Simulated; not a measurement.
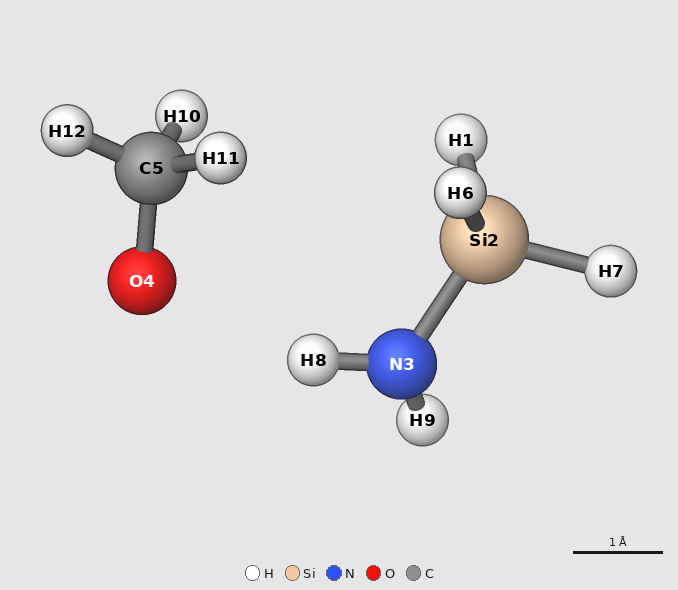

The atoms are numbered. The species is neutral and a spin doublet. The computed structure is the end point of a PBE0-D4/def2-TZVP optimisation.

What are the angles H1–Si2–N3, N3–Si2–H6, N3–Si2–H7, Si2–N3–H8, Si2–N3–H9, O4–C5–H10, O4–C5–H11, O4–C5–H12?

```json
{"angle": "H1–Si2–N3", "degrees": "116.1"}
{"angle": "N3–Si2–H6", "degrees": "108.6"}
{"angle": "N3–Si2–H7", "degrees": "108.6"}
{"angle": "Si2–N3–H8", "degrees": "119.1"}
{"angle": "Si2–N3–H9", "degrees": "119.5"}
{"angle": "O4–C5–H10", "degrees": "105.4"}
{"angle": "O4–C5–H11", "degrees": "112.9"}
{"angle": "O4–C5–H12", "degrees": "113.5"}
```

Run time: the PBE0-D4/def2-TZVP run behind this (12 atoms in its input) took 4.6 min of wall time on 8 threads of AMD EPYC 7B13. The host was shared with other jobs. The program was a development build.
